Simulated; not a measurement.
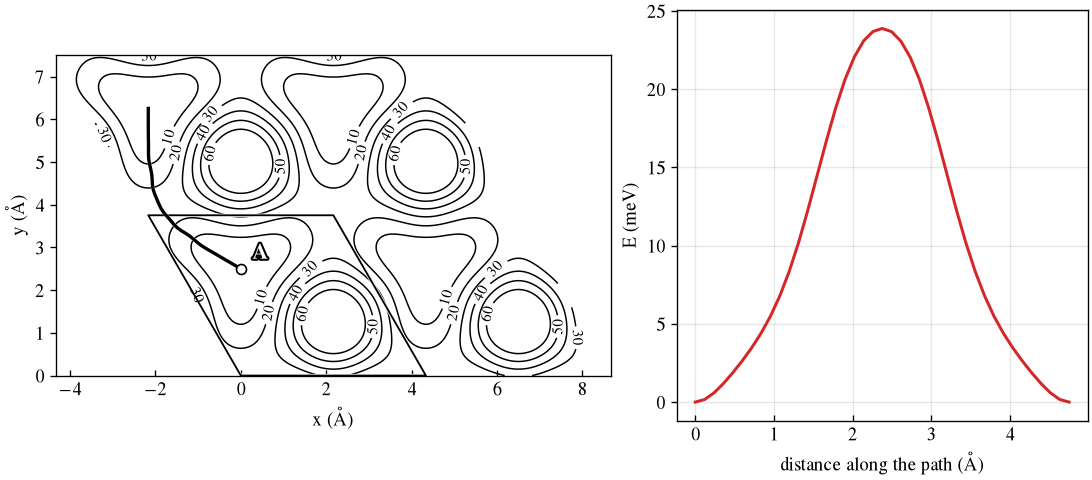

Ag on a two-dimensional sheet of InAs of the honeycomb type (2 atoms of substrate and one adsorbate in a 1 × 1 cell). 
- Ag is moved over the surface cell at a fixed height above a rigid substrate; the origin of the map has the adsorbate above In1; the height is held at 3.30 Å.
- Places are given modulo a cell vector. The map is drawn in real space over the plane of the surface.
- The grid has 9 × 9 points; 19 points were computed and 62 follow by symmetry.
- Energies are in meV, from the lowest grid point.
- With one adsorbate in each 1 × 1 cell, its nearest image is 4.3 Å away, so neighbouring adsorbates interact. At a fixed height the lowest place need not be the adsorption site.
- Computed with DFT PBE+D3(BJ), scalar-relativistic, plane waves, PAW. Settings: cutoff 420 eV, k-mesh 6×6×1, gaussian smearing 0.05 eV, spin-polarised.

Drawn: contour lines labelled in meV (none above 60), a line along the lowest path, the outline of one cell of the 2 × 2 shown, the energy along the path at the right, the start A. Between grid points the surface is interpolated.

Describe the path and its barrier.

The easiest path leads from the well at the top site over a surface As atom, (3/9, 6/9) of the cell vectors to its copy one period on. Its highest point lies about 24 meV above the bottom of the first well on the interpolated surface, at about (0.09, 0.05) of the cell vectors. This is the barrier on the constrained surface; relaxing the other coordinates would change it.

Cost: the run behind this (3 atoms in its input) took 7.7 min (wall time) on one thread of Intel Xeon 6975P-C (Granite Rapids). The command was `dft run input.yaml --threads 1 --pin off --max-ram 3072MiB --backend cpu --events-out ev --progress --plain --runs-dir out`. The host was shared, so the time is rough. The program was a development build.
